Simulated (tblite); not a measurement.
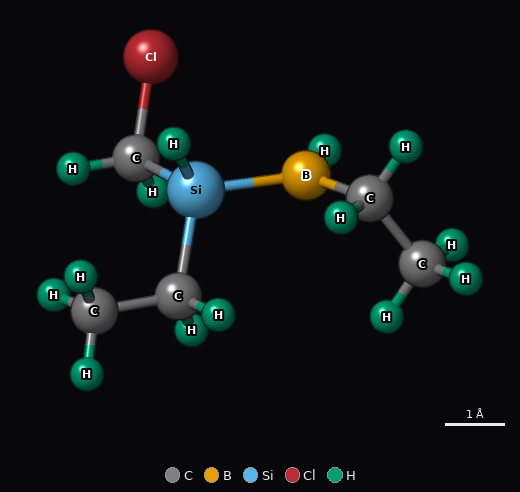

The structure as given in the input (ball-and-stick view, seen at a tilt).

## Run report: C$_{5}$H$_{14}$BClSi, geometry relaxation (part 1 of 4)

System: C$_{5}$H$_{14}$BClSi.
Method: GFN2-xTB geometry optimisation, gas phase (tblite 0.8.0).

It belongs to a series of runs on one base structure; here: BH inserted into a C-Si bond.

## The input
```
{"job": {"kind": "relax", "xc": "GFN2-xTB", "basis": "xTB"}, "charge": 0, "multiplicity": 1}
C      3.153300    -0.392200    -0.182400
C      2.284200     0.487900     0.719400
B      1.071100     1.106400    -0.068500
Si    -0.766100     0.654300     0.389500
C     -0.974600    -1.211200     0.239100
C     -2.353500    -1.657300     0.707200
C     -1.954200     1.535600    -0.744100
Cl    -1.776700     3.296000    -0.535100
H      2.548700    -1.233900    -0.588700
H      3.554600     0.209100    -1.016400
H      3.988000    -0.813200     0.398700
H      2.902900     1.306000     1.142500
H      1.906300    -0.128400     1.584800
H      1.265900     1.834900    -0.985200
H     -1.026800     1.054500     1.791200
H     -0.194000    -1.710400     0.851400
H     -0.835200    -1.491000    -0.829500
H     -2.427400    -2.766800     0.629300
H     -2.502800    -1.364400     1.777300
H     -3.139400    -1.200300     0.089700
H     -1.739000     1.262300    -1.787700
H     -2.995800     1.241600    -0.489700
```

The first line tells a small driver script what to run in tblite; the rest is the geometry in Å.

Machine: 1 CPU thread, shared host.

Launched with:
```bash
OMP_NUM_THREADS=1 python <driver script> task.json out
```

## Output
```
step      E/eV     max force
  0    -688.50292    1.783
  1    -688.63924    0.769
  2    -688.69226    0.438
  3    -688.71854    0.392
  4    -688.73651    0.345
  5    -688.74730    0.268
  6    -688.75771    0.314
  7    -688.76526    0.274
  8    -688.77061    0.160
  9    -688.77455    0.138
 10    -688.77807    0.135
 11    -688.78103    0.163
 12    -688.78342    0.114
 13    -688.78523    0.091
 14    -688.78674    0.093
 15    -688.78816    0.107
 16    -688.78955    0.094
 17    -688.79088    0.082
 18    -688.79209    0.073
 19    -688.79306    0.067
 20    -688.79377    0.060
 21    -688.79427    0.061
 22    -688.79464    0.044
 23    -688.79490    0.035
 24    -688.79505    0.028
 25    -688.79515    0.028
 26    -688.79525    0.028
 27    -688.79536    0.023
 28    -688.79545    0.019
 29    -688.79552    0.023
 30    -688.79559    0.024
 31    -688.79567    0.019
 32    -688.79574    0.019
 33    -688.79579    0.016
 34    -688.79584    0.016
 35    -688.79588    0.018
 36    -688.79596    0.025
 37    -688.79605    0.026
 38    -688.79615    0.021
 39    -688.79625    0.022
 40    -688.79638    0.027
 41    -688.79656    0.035
 42    -688.79680    0.037
 43    -688.79704    0.036
 44    -688.79726    0.033
 45    -688.79743    0.032
 46    -688.79760    0.031
 47    -688.79780    0.033
 48    -688.79801    0.038
 49    -688.79821    0.033
 50    -688.79839    0.029
 51    -688.79858    0.042
 52    -688.79881    0.058
 53    -688.79909    0.056
 54    -688.79934    0.042
 55    -688.79954    0.042
 56    -688.79974    0.038
 57    -688.80001    0.051
 58    -688.80041    0.054
 59    -688.80088    0.054
 60    -688.80130    0.045
 61    -688.80163    0.047
 62    -688.80198    0.059
 63    -688.80242    0.056
 64    -688.80288    0.055
 65    -688.80285    0.075
 66    -688.80339    0.035
 67    -688.80360    0.037
 68    -688.80480    0.076
 69    -688.80544    0.082
 70    -688.80630    0.061
 71    -688.80671    0.050
 72    -688.80715    0.086
 73    -688.80764    0.064
 74    -688.80910    0.067
 75    -688.80965    0.052
 76    -688.81034    0.054
 77    -688.81122    0.049
 78    -688.81236    0.054
 79    -688.81331    0.055
 80    -688.81386    0.071
 81    -688.81467    0.060
 82    -688.81536    0.051
 83    -688.81717    0.067
 84    -688.81787    0.070
 85    -688.81910    0.068
 86    -688.82025    0.069
 87    -688.82171    0.087
 88    -688.82246    0.100
 89    -688.82338    0.060
 90    -688.82380    0.043
 91    -688.82425    0.034
 92    -688.82455    0.044
 93    -688.82498    0.044
 94    -688.82530    0.045
 95    -688.82561    0.041
 96    -688.82591    0.040
 97    -688.82620    0.039
 98    -688.82648    0.036
 99    -688.82681    0.042
100    -688.82721    0.041
101    -688.82771    0.046
102    -688.82835    0.056
103    -688.82914    0.065
104    -688.83007    0.067
105    -688.83104    0.058
106    -688.83185    0.084
107    -688.83279    0.063
108    -688.83381    0.081
109    -688.83489    0.072
110    -688.83571    0.063
111    -688.83649    0.063
112    -688.83714    0.046
113    -688.83774    0.049
114    -688.83822    0.044
115    -688.83862    0.041
116    -688.83894    0.049
117    -688.83923    0.045
118    -688.83955    0.039
119    -688.83993    0.042
120    -688.84035    0.045
121    -688.84091    0.058
122    -688.84156    0.062
123    -688.84238    0.072
124    -688.84351    0.073
125    -688.84507    0.081
126    -688.84680    0.081
127    -688.84816    0.064
128    -688.84855    0.074
129    -688.84951    0.059
130    -688.84987    0.044
131    -688.85032    0.035
132    -688.85051    0.030
133    -688.85066    0.031
134    -688.85084    0.031
135    -688.85104    0.026
136    -688.85127    0.039
137    -688.85147    0.042
138    -688.85166    0.034
139    -688.85186    0.029
140    -688.85207    0.030
141    -688.85224    0.025
142    -688.85237    0.025
143    -688.85250    0.027
144    -688.85266    0.026
145    -688.85285    0.027
146    -688.85304    0.030
147    -688.85320    0.031
148    -688.85337    0.026
149    -688.85356    0.027
150    -688.85379    0.030
151    -688.85406    0.035
152    -688.85436    0.035
153    -688.85468    0.034
154    -688.85501    0.038
155    -688.85542    0.057
156    -688.85585    0.070
157    -688.85632    0.059
158    -688.85672    0.036
159    -688.85709    0.038
160    -688.85748    0.041
161    -688.85796    0.045
162    -688.85844    0.038
163    -688.85881    0.046
164    -688.85905    0.040
165    -688.85925    0.028
166    -688.85944    0.027
167    -688.85962    0.025
168    -688.85973    0.023
169    -688.85981    0.019
170    -688.85988    0.020
171    -688.85995    0.018
172    -688.86001    0.019
173    -688.86008    0.018
174    -688.86015    0.015
175    -688.86022    0.019
176    -688.86031    0.025
177    -688.86043    0.027
178    -688.86057    0.028
179    -688.86072    0.027
180    -688.86090    0.032
181    -688.86109    0.035
182    -688.86130    0.029
183    -688.86148    0.029
184    -688.86164    0.020
185    -688.86176    0.025
186    -688.86186    0.025
187    -688.86193    0.022
188    -688.86196    0.028
189    -688.86202    0.017
190    -688.86205    0.011
191    -688.86207    0.008
```

## Trajectory as extended XYZ (Å, eV, eV/Å), 37 of the 192 frames kept, from step=0 to step=191
```
22
Properties=species:S:1:pos:R:3:forces:R:3 step=0 energy=-688.50292
C     3.1533   -0.3922   -0.1824    0.1240  -0.2990  -0.1940
C     2.2842    0.4879    0.7194   -0.4490  -0.1000   0.8470
B     1.0711    1.1064   -0.0685    0.0990   0.4450  -0.5050
Si   -0.7661    0.6543    0.3895    1.4440   0.2580   1.0140
C    -0.9746   -1.2112    0.2391    0.0050  -0.5520  -0.2190
C    -2.3535   -1.6573    0.7072   -0.1360  -0.6010   0.5100
C    -1.9542    1.5356   -0.7441   -1.2190  -0.2610  -0.4230
Cl   -1.7767    3.2960   -0.5351   -0.1120  -0.1710  -0.1340
H     2.5487   -1.2339   -0.5887    0.4750   0.6070   0.2100
H     3.5546    0.2091   -1.0164   -0.1650  -0.4150   0.3550
H     3.9880   -0.8132    0.3987   -0.2530   0.1140  -0.3290
H     2.9029    1.3060    1.1425   -0.1730  -0.4660  -0.1650
H     1.9063   -0.1284    1.5848    0.5770   0.5030  -0.6500
H     1.2659    1.8349   -0.9852    0.2370  -0.2180   0.2320
H    -1.0268    1.0545    1.7912   -0.2980  -0.0420  -0.0120
H    -0.1940   -1.7104    0.8514   -0.4660   0.1820  -0.5290
H    -0.8352   -1.4910   -0.8295    0.0190  -0.1020   0.7010
H    -2.4274   -2.7668    0.6293   -0.1610   0.7550   0.1130
H    -2.5028   -1.3644    1.7773    0.0180  -0.2900  -0.9620
H    -3.1394   -1.2003    0.0897    0.2560  -0.2380   0.3210
H    -1.7390    1.2623   -1.7877   -0.2980   0.3810   0.2530
H    -2.9958    1.2416   -0.4897    0.4760   0.5120  -0.4340
22
Properties=species:S:1:pos:R:3:forces:R:3 step=5 energy=-688.74730
C     3.1520   -0.3875   -0.1717    0.1180  -0.1100  -0.1310
C     2.2752    0.4903    0.7218    0.1040  -0.0010   0.1280
B     1.0982    1.1350   -0.0850   -0.0270   0.1040  -0.0130
Si   -0.7059    0.6725    0.4323   -0.1530   0.0490   0.0070
C    -0.9835   -1.2095    0.2427    0.0980  -0.0810  -0.0180
C    -2.3495   -1.6746    0.7093   -0.0970  -0.0350   0.0720
C    -1.9725    1.5114   -0.7359   -0.1700   0.0420  -0.0620
Cl   -1.7940    3.2766   -0.5509   -0.0330   0.0340  -0.0020
H     2.5710   -1.2075   -0.5828   -0.0640  -0.0720  -0.0140
H     3.5484    0.1857   -1.0015    0.0750   0.0820  -0.0940
H     3.9835   -0.8114    0.3826    0.0710  -0.0120   0.0740
H     2.9033    1.2779    1.1379    0.1470   0.1020   0.0370
H     1.9409   -0.1118    1.5687   -0.0080  -0.0180   0.0260
H     1.3132    1.8339   -0.9939    0.2500   0.0250  -0.0940
H    -1.0676    1.0537    1.8110   -0.1460  -0.0200   0.0340
H    -0.2153   -1.7207    0.8190    0.0450  -0.0890   0.0670
H    -0.8330   -1.5130   -0.7940   -0.0100   0.0080  -0.0540
H    -2.4500   -2.7546    0.6390    0.0080  -0.0670  -0.0200
H    -2.5090   -1.3827    1.7407   -0.0390  -0.0150   0.1290
H    -3.1295   -1.2196    0.1113   -0.1170   0.0260  -0.0950
H    -1.7732    1.2953   -1.7851   -0.0590   0.0040   0.0450
H    -3.0133    1.2797   -0.5227    0.0070   0.0410  -0.0210
22
Properties=species:S:1:pos:R:3:forces:R:3 step=11 energy=-688.78103
C     3.1685   -0.3904   -0.1808   -0.0080   0.0420   0.0320
C     2.3002    0.4999    0.7255    0.0180   0.0000  -0.0180
B     1.1156    1.1599   -0.0805    0.0010  -0.0790   0.0390
Si   -0.7167    0.6829    0.4332   -0.0170  -0.0050  -0.0910
C    -0.9855   -1.2214    0.2515    0.0310   0.1600  -0.0020
C    -2.3620   -1.6820    0.7161    0.0490   0.0110  -0.0310
C    -2.0033    1.5232   -0.7393    0.0820  -0.0470   0.0630
Cl   -1.8125    3.2896   -0.5553   -0.0440  -0.0140  -0.0160
H     2.5739   -1.2091   -0.5821    0.0200   0.0240   0.0000
H     3.5671    0.1850   -1.0126    0.0190  -0.0230  -0.0010
H     3.9974   -0.8143    0.3822    0.0130   0.0000  -0.0220
H     2.9436    1.2813    1.1418    0.0290  -0.0170  -0.0210
H     1.9585   -0.1051    1.5676    0.0420   0.0060   0.0340
H     1.3978    1.8267   -1.0047   -0.0150  -0.0270   0.0460
H    -1.1288    1.0434    1.8129   -0.0330  -0.0300  -0.1070
H    -0.2176   -1.7439    0.8255   -0.0540   0.0320   0.0020
H    -0.8374   -1.5147   -0.7910   -0.0290  -0.0060   0.0340
H    -2.4565   -2.7613    0.6378   -0.0120  -0.0940  -0.0040
H    -2.5251   -1.3984    1.7513   -0.0270   0.0000   0.0320
H    -3.1411   -1.2295    0.1092   -0.0200   0.0170   0.0010
H    -1.8016    1.3005   -1.7857   -0.0550   0.0270   0.0090
H    -3.0451    1.2973   -0.5298    0.0120   0.0240   0.0230
22
Properties=species:S:1:pos:R:3:forces:R:3 step=16 energy=-688.78955
C     3.1771   -0.3874   -0.1814    0.0090  -0.0160   0.0100
C     2.3142    0.5012    0.7316    0.0220  -0.0200   0.0050
B     1.1231    1.1482   -0.0718    0.0500   0.0030   0.0000
Si   -0.7174    0.6868    0.4147    0.0350  -0.0380   0.0290
C    -0.9913   -1.2097    0.2535   -0.0540  -0.0760  -0.0110
C    -2.3645   -1.6850    0.7167   -0.0330   0.0070  -0.0010
C    -2.0080    1.5263   -0.7372   -0.0250   0.0340  -0.0460
Cl   -1.8299    3.2933   -0.5593    0.0000   0.0320  -0.0030
H     2.5797   -1.2037   -0.5818    0.0070  -0.0050  -0.0070
H     3.5794    0.1815   -1.0165   -0.0170   0.0140   0.0250
H     4.0069   -0.8147    0.3769    0.0170  -0.0080  -0.0020
H     2.9666    1.2810    1.1364   -0.0140   0.0040  -0.0060
H     1.9796   -0.1011    1.5785    0.0650  -0.0070   0.0340
H     1.4172    1.8136   -0.9910   -0.0350   0.0150  -0.0190
H    -1.1595    1.0325    1.7801   -0.0230   0.0370   0.0460
H    -0.2299   -1.7342    0.8319    0.0230   0.0460   0.0070
H    -0.8460   -1.5126   -0.7849    0.0060  -0.0230  -0.0250
H    -2.4538   -2.7689    0.6345    0.0170   0.0600  -0.0090
H    -2.5355   -1.4071    1.7542    0.0080  -0.0120  -0.0220
H    -3.1458   -1.2318    0.1114   -0.0140  -0.0210   0.0100
H    -1.8250    1.3063   -1.7854   -0.0220   0.0080  -0.0660
H    -3.0476    1.3048   -0.5180   -0.0220  -0.0330   0.0520
22
Properties=species:S:1:pos:R:3:forces:R:3 step=21 energy=-688.79427
C     3.1864   -0.3906   -0.1793    0.0110  -0.0050  -0.0050
C     2.3291    0.4966    0.7385   -0.0070   0.0150   0.0070
B     1.1341    1.1390   -0.0653   -0.0480   0.0050   0.0130
Si   -0.7162    0.6850    0.4074   -0.0350   0.0500   0.0000
C    -1.0005   -1.2101    0.2492    0.0150   0.0140  -0.0080
C    -2.3716   -1.6849    0.7152    0.0040  -0.0090  -0.0040
C    -2.0132    1.5310   -0.7443   -0.0070   0.0040   0.0010
Cl   -1.8418    3.3006   -0.5644    0.0040  -0.0190  -0.0070
H     2.5859   -1.2028   -0.5834    0.0170  -0.0160   0.0100
H     3.5827    0.1843   -1.0124    0.0080   0.0110   0.0000
H     4.0194   -0.8191    0.3731    0.0120  -0.0190  -0.0070
H     2.9789    1.2838    1.1315    0.0170   0.0160  -0.0020
H     2.0124   -0.1014    1.5960    0.0110   0.0020  -0.0070
H     1.4175    1.8092   -0.9867   -0.0010  -0.0210   0.0230
H    -1.1820    1.0362    1.7681    0.0260   0.0180  -0.0060
H    -0.2338   -1.7169    0.8366   -0.0080  -0.0240  -0.0120
H    -0.8510   -1.5213   -0.7867    0.0050  -0.0190   0.0030
H    -2.4508   -2.7674    0.6295   -0.0240  -0.0130  -0.0040
H    -2.5404   -1.4134    1.7541    0.0070   0.0100  -0.0100
H    -3.1575   -1.2364    0.1132   -0.0080  -0.0050   0.0020
H    -1.8506    1.3157   -1.7990   -0.0270   0.0060   0.0230
H    -3.0475    1.3023   -0.4980    0.0290  -0.0030  -0.0110
22
Properties=species:S:1:pos:R:3:forces:R:3 step=27 energy=-688.79536
C     3.1909   -0.3908   -0.1792   -0.0010   0.0040   0.0090
C     2.3333    0.4970    0.7405    0.0050  -0.0040  -0.0060
B     1.1320    1.1369   -0.0582    0.0070  -0.0130   0.0000
Si   -0.7204    0.6879    0.4066   -0.0030  -0.0190  -0.0020
C    -1.0030   -1.2099    0.2467    0.0150   0.0120  -0.0050
C    -2.3737   -1.6863    0.7129    0.0040   0.0060  -0.0070
C    -2.0163    1.5334   -0.7454    0.0010  -0.0210   0.0090
Cl   -1.8440    3.3012   -0.5676    0.0000   0.0130  -0.0010
H     2.5920   -1.2056   -0.5813    0.0060   0.0090  -0.0020
H     3.5862    0.1866   -1.0116   -0.0020  -0.0110   0.0060
H     4.0248   -0.8223    0.3707    0.0040   0.0140   0.0010
H     2.9840    1.2876    1.1275   -0.0040  -0.0050  -0.0040
H     2.0226   -0.1005    1.6003    0.0090   0.0050   0.0010
H     1.4163    1.8032   -0.9808   -0.0010   0.0030  -0.0020
H    -1.1815    1.0446    1.7667    0.0070   0.0110   0.0040
H    -0.2370   -1.7173    0.8347   -0.0040  -0.0090   0.0040
H    -0.8504   -1.5259   -0.7872   -0.0050   0.0080  -0.0080
H    -2.4554   -2.7685    0.6273   -0.0080  -0.0140   0.0010
H    -2.5392   -1.4127    1.7512   -0.0050   0.0010   0.0110
H    -3.1615   -1.2385    0.1135   -0.0100   0.0080  -0.0110
H    -1.8628    1.3180   -1.8005    0.0030  -0.0080  -0.0020
H    -3.0473    1.3010   -0.4940   -0.0180   0.0090   0.0050
22
Properties=species:S:1:pos:R:3:forces:R:3 step=32 energy=-688.79574
C     3.1940   -0.3904   -0.1779    0.0050  -0.0010  -0.0040
C     2.3356    0.4964    0.7409   -0.0020   0.0040   0.0010
B     1.1319    1.1324   -0.0567   -0.0010   0.0030  -0.0100
Si   -0.7216    0.6857    0.4075    0.0040   0.0050   0.0000
C    -1.0035   -1.2112    0.2452   -0.0160  -0.0080   0.0060
C    -2.3756   -1.6864    0.7105   -0.0050  -0.0010   0.0010
C    -2.0196    1.5310   -0.7433   -0.0040   0.0150   0.0000
Cl   -1.8447    3.3010   -0.5698    0.0040  -0.0130   0.0000
H     2.5964   -1.2053   -0.5807    0.0030  -0.0100   0.0060
H     3.5883    0.1853   -1.0113    0.0010   0.0100  -0.0040
H     4.0294   -0.8185    0.3716    0.0040  -0.0010   0.0060
H     2.9852    1.2893    1.1240    0.0000   0.0060   0.0030
H     2.0288   -0.0990    1.6032    0.0050  -0.0030   0.0020
H     1.4152    1.8009   -0.9780    0.0000   0.0020  -0.0070
H    -1.1766    1.0527    1.7673    0.0020  -0.0050   0.0000
H    -0.2398   -1.7219    0.8337   -0.0020   0.0000  -0.0090
H    -0.8509   -1.5237   -0.7902   -0.0050   0.0020   0.0070
H    -2.4601   -2.7694    0.6268    0.0010   0.0160  -0.0050
H    -2.5398   -1.4120    1.7496   -0.0080  -0.0020  -0.0130
H    -3.1635   -1.2373    0.1107    0.0090  -0.0030   0.0050
H    -1.8671    1.3153   -1.7987   -0.0010  -0.0120   0.0090
H    -3.0525    1.3044   -0.4916    0.0050  -0.0030   0.0060
```

Time and hardware: the GFN2-xTB geometry optimisation behind this (22 atoms in its input) took 3.1 s of wall time on one thread of Arm Neoverse N1, with a peak memory of 0.18 GiB. The machine was shared, so the time is rough.
